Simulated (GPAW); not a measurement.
# Eigenchannels: Pb chain with one B atom in line

The transmission of a Pb chain with one B atom in line is taken apart here into eigenchannels, independent ways through the junction (PBE in GPAW, DZP basis). They are numbered by size at each energy, so that one number can stand for different waves at different energies. The atoms stand where they were built, without relaxation. Spin–orbit coupling is left out, which changes the bands of Pb strongly. Both spins are treated alike.

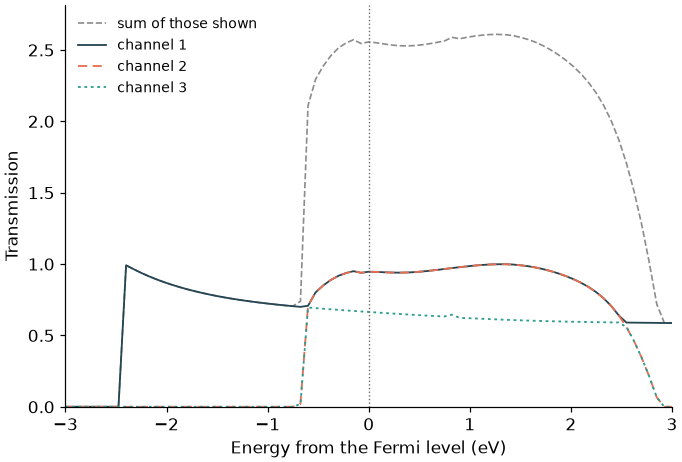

At the Fermi level channel 1, channel 2 and channel 3 pass 0.95, 0.95 and 0.66 of an electron wave for each spin. In this window channel 2 passes more than a tenth only between −0.60 and 2.77 eV. The leads are straight, evenly spaced chains, which a free chain of such atoms needn't be.

Unless a measurement is named, the values are calculated.

The run (GPAW, transmission, PBE, LCAO, BPb10, 11 atoms, k-mesh 1×1×3, basis dzp, transverse mesh 1×1) took 40 s on 1 thread of Arm Neoverse V1, shared host.
